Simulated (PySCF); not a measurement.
**ethyl isopropyl ether (C₅H₁₂O): a tour of settings**

Aim: see how ethyl isopropyl ether (C₅H₁₂O) (`CCOC(C)C`) answers to the choice of functional, basis, grid and SCF options, and what happens with inputs that are wrong on purpose.

The runs use PySCF 2.14.0, with density-fitted response routines of our own; the level of theory stands in each step. All values are computed, except where a source is named. Atoms are numbered from 0 throughout.

**1. The starting structure**

18 atoms, charge 0, multiplicity 1; geometry from: GFN2-xTB.

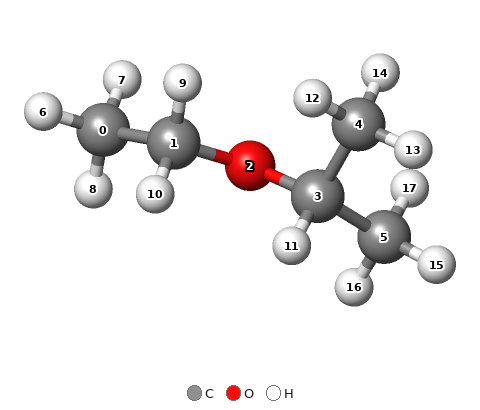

The starting geometry (carbon grey, oxygen red, hydrogen white), atoms numbered.

**2. Nuclear shieldings: KT3/def2-SVPD**

The job: settings as JSON, then the geometry in Å.

```
{"job": {"kind": "nmr", "xc": "KT3", "basis": "def2-SVPD", "pop": false}, "charge": 0, "multiplicity": 1}
C      2.653248    -0.424727     0.485779
C      1.439934     0.309948    -0.063655
O      0.289497    -0.445144     0.237555
C     -0.897028    -0.040118    -0.419287
C     -1.447065     1.282236     0.122753
C     -1.907130    -1.167028    -0.223734
H      3.557541     0.139727     0.274839
H      2.550461    -0.548971     1.560008
H      2.728436    -1.407814     0.029705
H      1.378567     1.311717     0.387666
H      1.530902     0.433834    -1.155411
H     -0.685440     0.079294    -1.497817
H     -0.762181     2.102756    -0.077049
H     -2.398290     1.505147    -0.352658
H     -1.595970     1.204793     1.197028
H     -2.831169    -0.941440    -0.748667
H     -1.498059    -2.098690    -0.604472
H     -2.115015    -1.289204     0.835760
```

Method: GIAO KT3/def2-SVPD NMR shielding, non-relativistic, gas phase.

Run with:

```
$ OMP_NUM_THREADS=1 python probes_run.py task.json out
```

The driver reads the jobs from task.json and runs them one after another.

The log of the run:

```text
coarse grid: 13960 points
cycle   1  E = -276.8088560236  dE =  2.696e-01  |g| = 7.573e-01  |ddm| = 6.212e+00
cycle   2  E = -276.4222646546  dE =  3.866e-01  |g| = 1.511e+00  |ddm| = 5.638e+00
cycle   3  E = -276.9353449049  dE = -5.131e-01  |g| = 2.395e-01  |ddm| = 5.141e+00
cycle   4  E = -276.9478417506  dE = -1.250e-02  |g| = 6.196e-02  |ddm| = 3.744e-01
cycle   5  E = -276.9486792850  dE = -8.375e-04  |g| = 1.170e-02  |ddm| = 1.044e-01
cycle   6  E = -276.9487142282  dE = -3.494e-05  |g| = 3.492e-03  |ddm| = 3.061e-02
cycle   7  E = -276.9487169830  dE = -2.755e-06  |g| = 9.594e-04  |ddm| = 6.038e-03
final grid: 131712 points
cycle   8  E = -276.9789645910  dE = -1.125e-04  |g| = 1.821e-02  |ddm| = 3.299e-01
cycle   9  E = -276.9787603565  dE =  2.042e-04  |g| = 3.688e-02  |ddm| = 5.770e-02
cycle  10  E = -276.9790256213  dE = -2.653e-04  |g| = 1.738e-03  |ddm| = 4.192e-02
cycle  11  E = -276.9790263166  dE = -6.953e-07  |g| = 4.528e-04  |ddm| = 3.234e-03
cycle  12  E = -276.9790263728  dE = -5.623e-08  |g| = 1.099e-04  |ddm| = 8.838e-04
cycle  13  E = -276.9790263760  dE = -3.212e-09  |g| = 2.042e-05  |ddm| = 2.225e-04
cycle  14  E = -276.9790263761  dE = -8.617e-11  |g| = 8.683e-06  |ddm| = 3.741e-05
converged SCF energy = -276.9790263761

GIAO shielding tensors (ppm)
atom      isotropic    diamagn.    paramagn.     s11        s22        s33       span
  0 C      176.329     272.977     -96.648    163.126    175.268    190.594     27.467
  1 C      127.317     276.370    -149.053     96.330    114.365    171.255     74.925
  2 O      252.881     408.865    -155.984    211.840    253.792    293.010     81.170
  3 C      118.282     285.461    -167.179     95.890     97.540    161.417     65.526
  4 C      173.339     264.065     -90.725    156.260    170.685    193.073     36.813
  5 C      169.364     273.281    -103.916    151.737    164.327    192.029     40.292
  6 H       30.871      21.058       9.813     27.253     28.159     37.200      9.947
  7 H       30.609      34.192      -3.583     26.988     29.137     35.701      8.713
  8 H       30.605      32.613      -2.008     27.085     29.077     35.653      8.568
  9 H       27.848      44.291     -16.443     22.665     28.878     32.001      9.336
 10 H       28.593      42.118     -13.525     24.730     28.252     32.798      8.068
 11 H       28.170      47.876     -19.707     26.096     27.217     31.197      5.101
 12 H       30.172      35.705      -5.533     25.591     29.662     35.263      9.672
 13 H       30.996      27.948       3.048     27.188     29.028     36.773      9.585
 14 H       31.259      35.485      -4.226     28.844     29.040     35.891      7.047
 15 H       30.966      24.264       6.701     27.106     28.913     36.878      9.772
 16 H       30.507      33.289      -2.782     26.764     28.610     36.146      9.382
 17 H       30.804      34.236      -3.432     28.211     29.166     35.036      6.825
```

Run time: 1.9 min. Hardware: 1 thread of Intel Xeon at 2.50GHz, shared host; peak memory 0.72 GiB.

The references, computed at this level on geometries of the same kind, shield at (ppm): 1H TMS 31.96, 13C TMS 191.9, 17O H2O 333.8. Their shielding less the atom's gives the shift. The references are single molecules in the gas phase, so shifts against H2O, NH3, PH3, H3PO4 or CFCl3 are not on the usual liquid scales and can be off by tens of ppm. Atoms listed in one row are averaged.

```
                       atoms                         environment  σ (ppm)  δ (ppm)
                          C3                  sp3 CH bonded to O    118.3     73.6
                          C1                 sp3 CH2 bonded to O    127.3     64.6
                      C4, C5                       methyl carbon    171.4     20.5
                          C0                       methyl carbon    176.3     15.5
                         H11   hydrogen on an sp3 CH bonded to O    28.17     3.79
                     H9, H10  hydrogen on an sp3 CH2 bonded to O    28.22     3.74
                  H6, H7, H8         hydrogen on a methyl carbon    30.69     1.27
H12, H13, H14, H15, H16, H17         hydrogen on a methyl carbon    30.78     1.18
                          O2                        ether oxygen    252.9     80.9
```

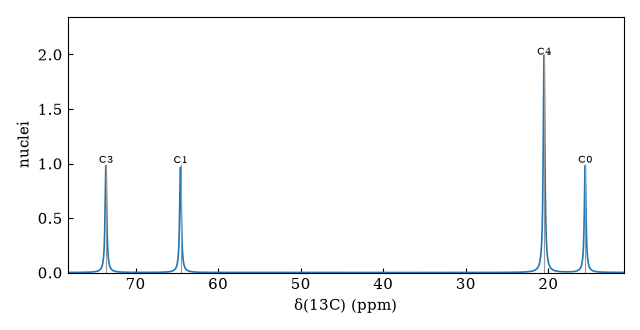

13C lines at the computed shifts, without couplings. Lines are broadened to a width of 0.23 ppm (Lorentzian).

The fields below are evaluated on a grid from the run's orbitals.

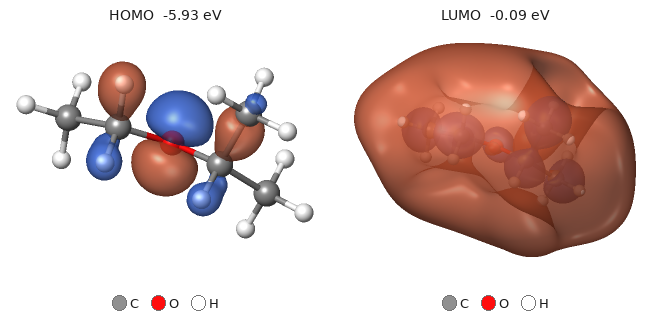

KT3/def2-SVPD orbitals near the gap, drawn at the value that encloses 70 % of each; the two colours are the two signs.

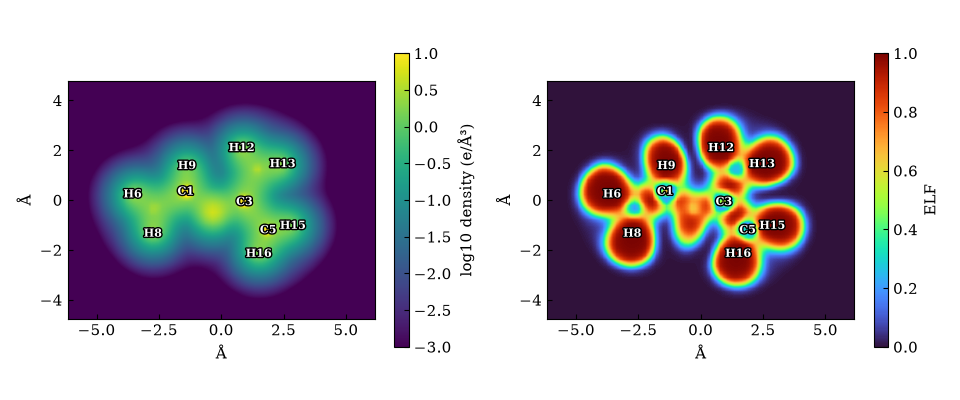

Density (left) and ELF (right) in a plane through or near 10 of the atoms.

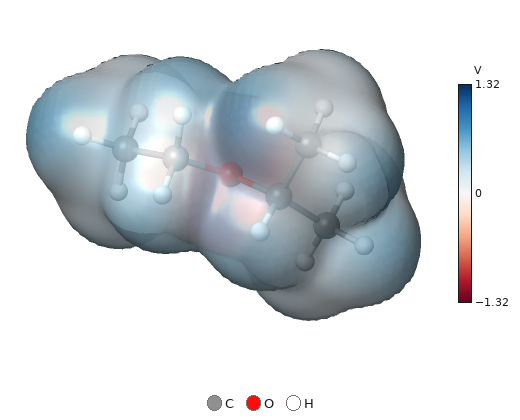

The potential that a unit positive charge feels on the 0.002 e/bohr³ surface, from -1.32 V near O2 to 0.63 V near H13.

**3. Spin-spin couplings: PBE0/aug-cc-pVDZ in water**

Same as in step 2 but for these lines:

```diff
@@ -1,2 +1,2 @@
-{"job": {"kind": "nmr", "xc": "KT3", "basis": "def2-SVPD", "pop": false}, "charge": 0, "multiplicity": 1}
+{"job": {"kind": "j", "xc": "PBE0", "basis": "aug-cc-pVDZ", "solvent": "water", "scf": {"guess": "atom"}}, "charge": 0, "multiplicity": 1}
 C      2.653248    -0.424727     0.485779
```

Level: PBE0/aug-cc-pVDZ indirect spin-spin coupling, non-relativistic, IEF-PCM water.

The log of the run:

```text
final grid: 131712 points
cycle   1  E = -272.2226912043  dE =  1.652e+00  |g| = 1.338e+00  |ddm| = 1.229e+01
cycle   2  E = -272.0538631528  dE =  1.688e-01  |g| = 1.549e+00  |ddm| = 6.340e+00
cycle   3  E = -272.6722183130  dE = -6.184e-01  |g| = 2.448e-01  |ddm| = 3.391e+00
cycle   4  E = -272.6825637794  dE = -1.035e-02  |g| = 7.611e-02  |ddm| = 4.283e-01
cycle   5  E = -272.6837251293  dE = -1.161e-03  |g| = 1.224e-02  |ddm| = 1.472e-01
cycle   6  E = -272.6837555822  dE = -3.045e-05  |g| = 4.371e-03  |ddm| = 3.302e-02
cycle   7  E = -272.6837599754  dE = -4.393e-06  |g| = 6.012e-04  |ddm| = 1.090e-02
cycle   8  E = -272.6837600628  dE = -8.738e-08  |g| = 1.764e-04  |ddm| = 1.984e-03
cycle   9  E = -272.6837600700  dE = -7.295e-09  |g| = 4.794e-05  |ddm| = 4.916e-04
cycle  10  E = -272.6837600707  dE = -6.085e-10  |g| = 6.261e-06  |ddm| = 1.463e-04
converged SCF energy = -272.6837600707

Indirect spin-spin couplings (Hz)
  i      j    bonds     total        FC       PSO       DSO        SD
  0 C    1 C    1     94.446    94.733    -0.488     0.201         -
  0 C    2 O    2     -7.324    -7.458     0.147    -0.013         -
  0 C    3 C    3      3.159     3.227     0.012    -0.079         -
  0 C    4 C    4     -0.184    -0.172     0.040    -0.052         -
  0 C    5 C    4     -0.305    -0.290     0.035    -0.050         -
  0 C    6 H    1    139.719   138.103     0.977     0.638         -
  0 C    7 H    1    141.465   139.849     0.936     0.680         -
  0 C    8 H    1    140.684   139.075     0.930     0.680         -
  0 C    9 H    2     -4.601    -4.458     0.029    -0.172         -
  0 C   10 H    2     -5.661    -5.519     0.038    -0.180         -
  0 C   11 H    4     -0.283    -0.220     0.162    -0.226         -
  1 C    2 O    1      9.103     9.557    -0.311    -0.144         -
  1 C    3 C    2     -3.536    -3.282    -0.247    -0.007         -
  1 C    4 C    3      0.350     0.364    -0.019     0.005         -
  1 C    5 C    3      3.224     3.282     0.029    -0.087         -
  1 C    6 H    2     -0.542    -0.536     0.114    -0.121         -
  1 C    7 H    2     -5.940    -5.840     0.015    -0.115         -
  1 C    8 H    2     -6.103    -5.991     0.006    -0.118         -
  1 C    9 H    1    141.468   140.448    -0.021     1.041         -
  1 C   10 H    1    143.181   142.139     0.001     1.042         -
  1 C   11 H    3      1.892     1.840    -0.065     0.118         -
  1 C   15 H    4      0.820     0.923     0.254    -0.358         -
  1 C   16 H    4     -0.203    -0.111     0.150    -0.243         -
  1 C   17 H    4     -0.326    -0.238     0.231    -0.319         -
  2 O    3 C    1      8.846     9.079    -0.074    -0.160         -
  2 O    4 C    2     -1.096    -1.327     0.235    -0.005         -
  2 O    5 C    2     -8.317    -8.468     0.170    -0.019         -
  2 O    6 H    3     -9.969   -10.094    -0.112     0.237         -
  2 O    7 H    3     -1.649    -1.452    -0.135    -0.062         -
  2 O    8 H    3     -1.247    -1.137    -0.058    -0.053         -
  2 O    9 H    2     -1.832    -1.511    -0.396     0.075         -
  2 O   10 H    2     -0.985    -0.570    -0.492     0.077         -
  2 O   11 H    2     -0.717    -0.385    -0.380     0.049         -
  2 O   12 H    3     -0.356    -0.346    -0.030     0.020         -
  2 O   13 H    3     -3.821    -4.077     0.013     0.243         -
  2 O   14 H    3     -0.851    -0.837     0.029    -0.043         -
  2 O   15 H    3     -9.885   -10.017    -0.104     0.237         -
  2 O   16 H    3     -1.447    -1.347    -0.023    -0.078         -
  2 O   17 H    3     -1.504    -1.326    -0.110    -0.067         -
  3 C    4 C    1     83.424    83.821    -0.636     0.239         -
  3 C    5 C    1     85.056    85.449    -0.628     0.236         -
  3 C    6 H    4      0.729     0.816     0.233    -0.321         -
  3 C    7 H    4     -0.335    -0.257     0.208    -0.285         -
  3 C    8 H    4     -0.333    -0.253     0.140    -0.219         -
  3 C    9 H    3     -0.083    -0.010    -0.038    -0.036         -
  3 C   10 H    3      2.304     2.262    -0.104     0.147         -
  3 C   11 H    1    142.010   140.939    -0.165     1.236         -
  3 C   12 H    2     -5.061    -4.953    -0.081    -0.028         -
  3 C   13 H    2     -2.119    -2.137     0.033    -0.015         -
  3 C   14 H    2     -6.029    -5.979    -0.040    -0.010         -
  3 C   15 H    2     -1.417    -1.422     0.040    -0.035         -
  3 C   16 H    2     -5.240    -5.156    -0.046    -0.038         -
  3 C   17 H    2     -6.282    -6.228    -0.031    -0.023         -
  4 C    5 C    2     -6.764    -6.580    -0.188     0.003         -
  4 C   10 H    4      0.313     0.327     0.060    -0.075         -
  4 C   11 H    2     -1.613    -1.488    -0.036    -0.089         -
  4 C   12 H    1    138.677   136.992     0.940     0.744         -
  4 C   13 H    1    138.790   137.121     0.951     0.718         -
  4 C   14 H    1    146.095   144.442     0.894     0.759         -
  4 C   15 H    3      0.728     0.743    -0.020     0.005         -
  4 C   16 H    3      6.595     6.782     0.271    -0.458         -
  4 C   17 H    3      2.983     3.007    -0.043     0.019         -
  5 C    9 H    4     -0.178    -0.079     0.226    -0.325         -
  5 C   10 H    4     -0.305    -0.238     0.168    -0.235         -
  5 C   11 H    2     -4.454    -4.309    -0.036    -0.110         -
  5 C   12 H    3      7.264     7.440     0.275    -0.451         -
  5 C   13 H    3      1.276     1.270    -0.026     0.031         -
  5 C   14 H    3      2.271     2.296    -0.021    -0.004         -
  5 C   15 H    1    140.956   139.328     0.921     0.707         -
  5 C   16 H    1    138.795   137.167     0.901     0.727         -
  5 C   17 H    1    144.773   143.145     0.877     0.751         -
  6 H    7 H    2    -13.399   -12.840     2.194    -2.753         -
  6 H    8 H    2    -13.258   -12.695     2.194    -2.757         -
  6 H    9 H    3      1.583     1.625     0.319    -0.362         -
  6 H   10 H    3      1.552     1.623     0.359    -0.429         -
  6 H   11 H    5     -0.361    -0.140     0.652    -0.873         -
  6 H   14 H    6     -0.156     0.033     0.569    -0.758         -
  6 H   16 H    6     -0.177     0.027     0.598    -0.801         -
  6 H   17 H    6     -0.198     0.035     0.694    -0.926         -
  7 H    8 H    2    -12.552   -12.056     2.077    -2.574         -
  7 H    9 H    3      3.647     3.737     0.310    -0.400         -
  7 H   10 H    3      9.541    10.444     1.924    -2.827         -
  7 H   11 H    5     -0.286     0.054     0.983    -1.322         -
  7 H   13 H    6     -0.235     0.013     0.729    -0.978         -
  7 H   15 H    6     -0.197     0.041     0.704    -0.942         -
  8 H    9 H    3      9.389    10.288     1.925    -2.824         -
  8 H   10 H    3      3.796     3.880     0.307    -0.391         -
  8 H   12 H    6     -0.151     0.073     0.687    -0.911         -
  8 H   14 H    6     -0.232    -0.014     0.671    -0.889         -
  8 H   15 H    6     -0.187     0.016     0.592    -0.794         -
  9 H   10 H    2     -9.226    -8.800     1.364    -1.790         -
  9 H   12 H    5      0.397    -0.230    -1.958     2.585         -
  9 H   13 H    5     -0.442    -0.180     0.686    -0.947         -
  9 H   15 H    5     -0.411    -0.093     0.916    -1.234         -
  9 H   16 H    5     -0.312     0.050     1.040    -1.402         -
  9 H   17 H    5     -0.242    -0.013     0.686    -0.916         -
 10 H   11 H    4      0.471    -0.160    -1.676     2.306         -
 10 H   12 H    5      0.169     0.006    -0.465     0.627         -
 10 H   13 H    5     -0.272    -0.029     0.646    -0.889         -
 10 H   14 H    5     -0.341    -0.008     0.926    -1.259         -
 10 H   15 H    5     -0.395    -0.153     0.689    -0.930         -
 10 H   17 H    5     -0.282     0.076     1.024    -1.382         -
 11 H   12 H    3      3.298     3.302     0.062    -0.066         -
 11 H   13 H    3      1.083     1.123     0.259    -0.299         -
 11 H   14 H    3      7.845     8.724     1.831    -2.710         -
 11 H   15 H    3      1.780     1.807     0.207    -0.234         -
 11 H   16 H    3      2.976     3.024     0.187    -0.235         -
 11 H   17 H    3      8.467     9.368     1.848    -2.749         -
 12 H   13 H    2    -13.587   -13.128     2.016    -2.475         -
 12 H   14 H    2    -12.785   -12.342     1.933    -2.376         -
 12 H   15 H    4     -0.278     0.142     1.066    -1.486         -
 12 H   16 H    4      2.075     2.580     1.342    -1.848         -
 12 H   17 H    4     -0.629    -0.176     1.150    -1.603         -
 13 H   14 H    2    -13.423   -12.940     2.016    -2.500         -
 13 H   15 H    4      0.692     0.324    -0.972     1.341         -
 13 H   17 H    4     -0.289    -0.174     0.346    -0.460         -
 14 H   15 H    4     -0.296    -0.128     0.492    -0.660         -
 14 H   16 H    4     -0.678    -0.235     1.149    -1.592         -
 15 H   16 H    2    -13.261   -12.748     2.093    -2.607         -
 15 H   17 H    2    -13.220   -12.718     2.058    -2.561         -
 16 H   17 H    2    -12.964   -12.515     1.977    -2.427         -
```

Run time: 1.9 min. Hardware: 1 thread of Intel Xeon at 2.50GHz, shared host; peak memory 1.1 GiB.

The basis is not made for couplings: without tight functions at the nuclei these values are rough.

A choice of the couplings up to four bonds, sorted by the number of bonds, with means over like pairs; isotopes 13C, 1H, 17O:

```
   pair  bonds  J (Hz)  Fermi contact (Hz)  dihedral (°)
  C1–H9      1   142.3               141.3             –
 C3–H11      1   142.0               140.9             –
 C4–H12      1   141.3               139.7             –
  C0–H6      1   140.6               139.0             –
  C0–C1      1    94.4                94.7             –
  C3–C4      1    84.2                84.6             –
  C1–O2      1     9.1                 9.6             –
  O2–C3      1     8.8                 9.1             –
H12–H13      2   -13.2               -12.7             –
  H6–H7      2   -13.1               -12.5             –
 H9–H10      2    -9.2                -8.8             –
  C0–O2      2    -7.3                -7.5             –
  C4–C5      2    -6.8                -6.6             –
  C0–H9      2    -5.1                -5.0             –
  O2–C4      2    -4.7                -4.9             –
 C3–H12      2    -4.4                -4.3             –
  C1–H6      2    -4.2                -4.1             –
  H6–H9      3     4.9                 5.3             –
  O2–H6      3    -4.3                -4.2             –
H11–H12      3     4.2                 4.6             –
 C4–H15      3     3.5                 3.6             –
  C0–C3      3     3.2                 3.2          -168
 O2–H12      3    -3.0                -3.0             –
 C1–H11      3     1.9                 1.8            49
  C1–C4      3     1.8                 1.8             –
  C3–H9      3     1.1                 1.1             –
```

The spin-dipole term was not solved, so all couplings lack that part.

The response was solved for the nuclei of C, H alone, so couplings that need other nuclei can be missing.

Quadrupole couplings from the field gradients of the same density:

```
atom  isotope  eQq/h (MHz)     η
  O2      17O         10.5  0.95
```

Shifts (KT3/def2-SVPD, unscaled) and these couplings together give the proton spectrum at 600 MHz below.

1H NMR δ 3.79 (sept, J = 4.2 Hz, 1H), 3.74 (q, J = 4.9 Hz, 2H), 1.27 (t, J = 4.9 Hz, 3H), 1.18 (d, J = 4.2 Hz, 6H). The letters are first-order; like nuclei with unlike couplings give more lines.

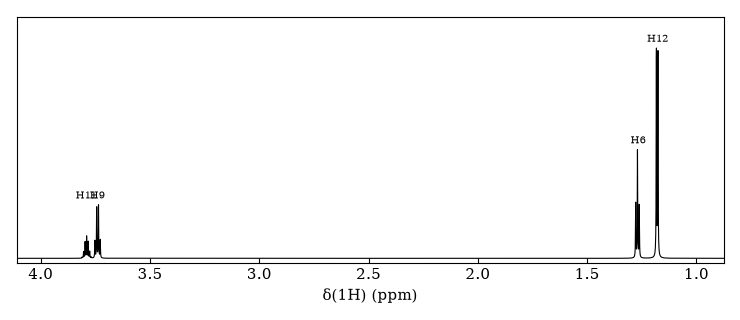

Simulated proton spectrum at 600 MHz, by exact diagonalisation of each spin system; lines 1.2 Hz wide, exchangeable protons uncoupled.

(Part 1 of 3 ends here.)
